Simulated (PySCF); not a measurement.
**Run report: C6H15N, NMR shielding calculation**

- system: C6H15N (methyl-1,2-dimethylpropylamine)
- method: GIAO PBE0/6-31G-J NMR shielding, non-relativistic, gas phase (PySCF 2.14.0)

The geometry comes from this level: GFN2-xTB. It belongs to a series of runs on one base structure; here: PBE0/6-31G-J; grid level 3; aux def2-qzvpp-jkfit. Figures and captions count atoms from 1; the log counts them from 0 in places.

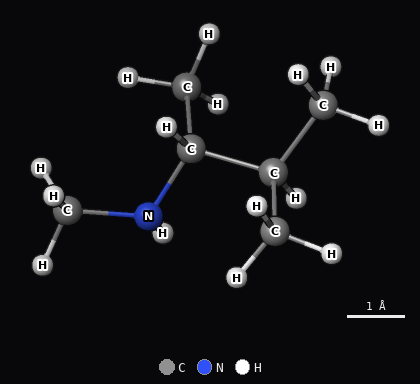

**Figure 1.** The structure as given in the input (ball-and-stick view, seen at a tilt).

Input file
```
{"job": {"kind": "nmr", "xc": "PBE0", "basis": "6-31G-J", "pop": true, "grid": 3, "scf": {"aux": "def2-qzvpp-jkfit"}}, "charge": 0, "multiplicity": 1}
C     -2.316461    -1.319106     0.276074
N     -1.112345    -0.934187    -0.424945
C     -0.358760     0.161714     0.168500
C     -1.016331     1.529147    -0.061715
C      1.076850     0.110762    -0.391190
C      1.957211     1.224013     0.171773
C      1.702847    -1.247877    -0.083251
H     -2.749855    -2.182732    -0.227435
H     -2.048246    -1.611132     1.291738
H     -3.086282    -0.534828     0.336505
H     -1.325289    -0.713010    -1.392979
H     -0.315711    -0.035137     1.246653
H     -0.939207     1.813486    -1.110204
H     -0.547811     2.297501     0.545597
H     -2.069835     1.488475     0.207992
H      1.017017     0.226515    -1.479504
H      1.630932     2.203348    -0.166679
H      1.940066     1.206748     1.259487
H      2.984703     1.080516    -0.155063
H      1.048469    -2.043671    -0.425246
H      1.850034    -1.357720     0.988768
H      2.667591    -1.343441    -0.575726
```

The first line tells a small driver script what to run in PySCF; the rest is the geometry in Å.

Machine: 1 CPU thread, shared host.

Launched with:
```bash
OMP_NUM_THREADS=1 python <driver script> task.json out
```

Log
```
final grid: 245736 points
cycle   1  E = -291.9703794915  dE =  5.552e-01  |g| = 4.662e-01  |ddm| = 3.768e+00
cycle   2  E = -291.9646871584  dE =  5.692e-03  |g| = 4.992e-01  |ddm| = 1.140e+00
cycle   3  E = -292.0280149216  dE = -6.333e-02  |g| = 3.973e-02  |ddm| = 5.856e-01
cycle   4  E = -292.0281614698  dE = -1.465e-04  |g| = 2.985e-02  |ddm| = 6.633e-02
cycle   5  E = -292.0283546054  dE = -1.931e-04  |g| = 2.144e-03  |ddm| = 3.167e-02
cycle   6  E = -292.0283555499  dE = -9.445e-07  |g| = 1.097e-03  |ddm| = 4.772e-03
cycle   7  E = -292.0283558483  dE = -2.984e-07  |g| = 1.751e-04  |ddm| = 1.393e-03
cycle   8  E = -292.0283558570  dE = -8.698e-09  |g| = 1.750e-05  |ddm| = 2.960e-04
cycle   9  E = -292.0283558570  dE = -9.516e-11  |g| = 9.730e-06  |ddm| = 4.980e-05
converged SCF energy = -292.0283558570

GIAO shielding tensors (ppm)
atom      isotropic    diamagn.    paramagn.     s11        s22        s33       span
  0 C      156.164     243.126     -86.962    136.615    141.656    190.221     53.606
  1 N      212.155     317.857    -105.702    173.788    193.568    269.109     95.321
  2 C      128.778     237.694    -108.916    110.331    120.356    155.648     45.317
  3 C      175.969     248.833     -72.865    156.418    177.554    193.934     37.516
  4 C      153.247     238.266     -85.019    144.902    145.334    169.506     24.603
  5 C      170.738     246.861     -76.123    159.382    163.371    189.463     30.081
  6 C      169.645     246.529     -76.884    156.711    161.616    190.609     33.898
  7 H       30.134      29.397       0.737     25.331     27.771     37.300     11.969
  8 H       30.746      29.247       1.499     26.111     29.051     37.075     10.964
  9 H       30.101      29.374       0.726     24.820     28.954     36.527     11.707
 10 H       33.946      33.820       0.126     25.428     34.198     42.210     16.782
 11 H       31.004      31.917      -0.913     29.330     30.419     33.263      3.933
 12 H       32.788      31.840       0.949     29.262     30.733     38.370      9.108
 13 H       31.641      31.364       0.277     26.340     31.004     37.578     11.238
 14 H       31.400      31.715      -0.315     26.022     30.990     37.189     11.167
 15 H       31.752      32.219      -0.468     29.582     30.158     35.515      5.932
 16 H       31.636      30.899       0.737     26.356     31.117     37.435     11.079
 17 H       32.308      30.736       1.572     29.010     30.207     37.705      8.695
 18 H       31.842      31.286       0.556     27.073     29.832     38.621     11.548
 19 H       30.091      29.748       0.344     23.598     31.472     35.204     11.606
 20 H       32.376      30.956       1.420     29.321     29.978     37.831      8.510
 21 H       32.162      31.627       0.534     27.885     29.612     38.989     11.104
```

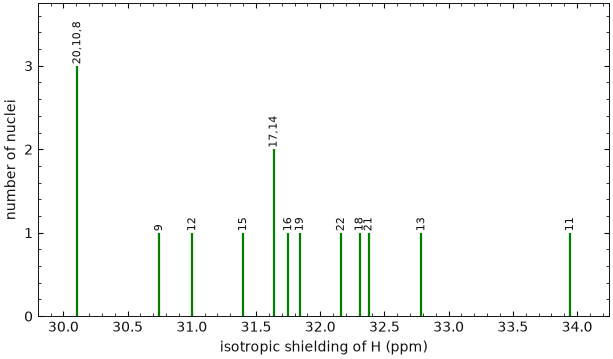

**Figure 2.** Isotropic shieldings of the hydrogen nuclei in this fixed geometry, labelled by atom number; shielding grows to the right, so chemical shift grows to the left. The least shielded is H20 (30.1 ppm), the most shielded H11 (33.9 ppm).

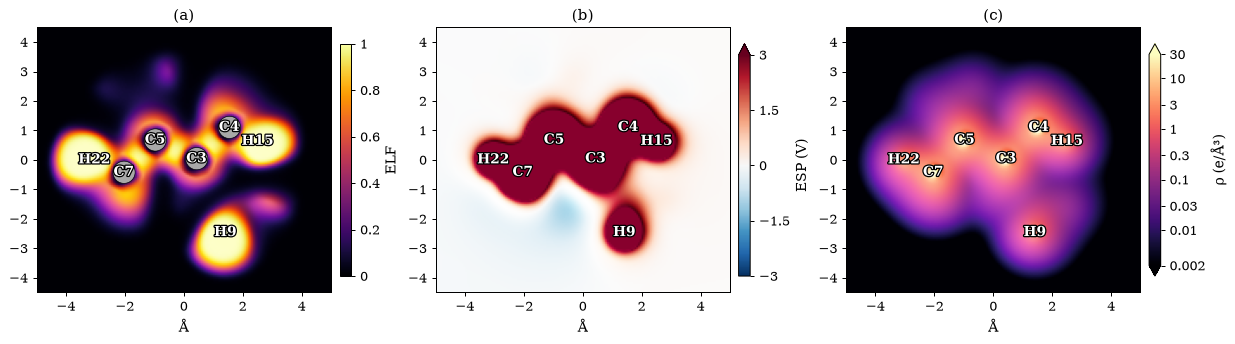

**Figure 3.** (a) ELF; (b) electrostatic potential; (c) electron density on the plane of atoms C4, C3 and C5. Grey discs, where drawn, cover atomic cores. The section cuts through C and H sites. C–C (1.53 Å): ρ is about 1.5 e/Å³ halfway; the ELF peaks at about 0.95 between the atoms, which marks localised, shared-pair bonding. C–H (1.09 Å): ρ is about 1.8 e/Å³ halfway; the ELF climbs to about 1 towards the hydrogen, as it does in any bond to H; a covalent bond by its length.

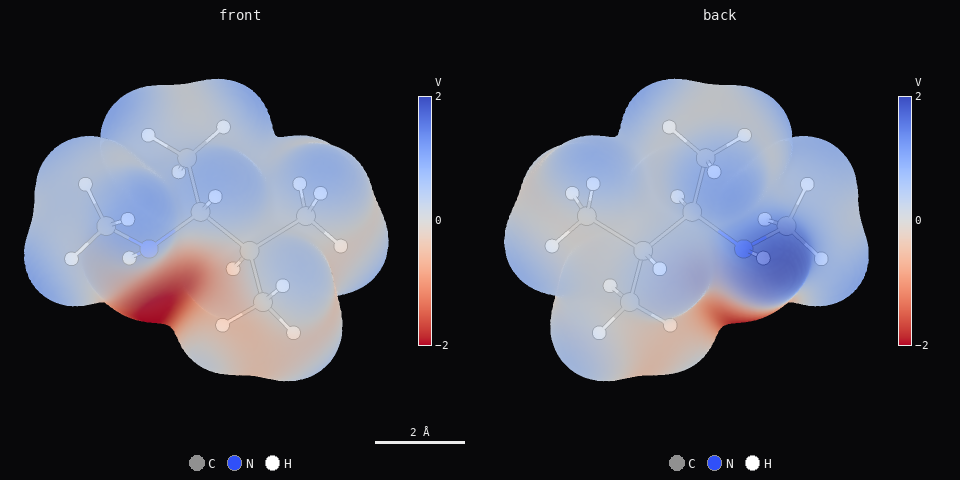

**Figure 4.** The molecular electrostatic potential painted on the density surface at 0.004 e/bohr³, seen at a tilt and from behind; the colour scale runs from red (negative) to blue (positive). A positive charge is drawn to the negative regions and a negative charge to the positive ones. Its dipole moment is 1.23 D.

Key numbers

```tsv
quantity	value
outcome	converged
total energy	−292.028356 hartree
HOMO	−5.80 eV
LUMO	2.56 eV
dipole moment	1.23 D
isotropic shielding, C	128.8 to 176.0 ppm
isotropic shielding, N	212.2 ppm
isotropic shielding, H	30.1 to 33.9 ppm
wall time	37 s
peak memory	0.68 GiB
```

Remarks

Settings chosen away from the usual ones: PBE0/6-31G-J; grid level 3; aux def2-qzvpp-jkfit.

Hardware: one thread of AMD EPYC 7B13. The machine was shared with other jobs.
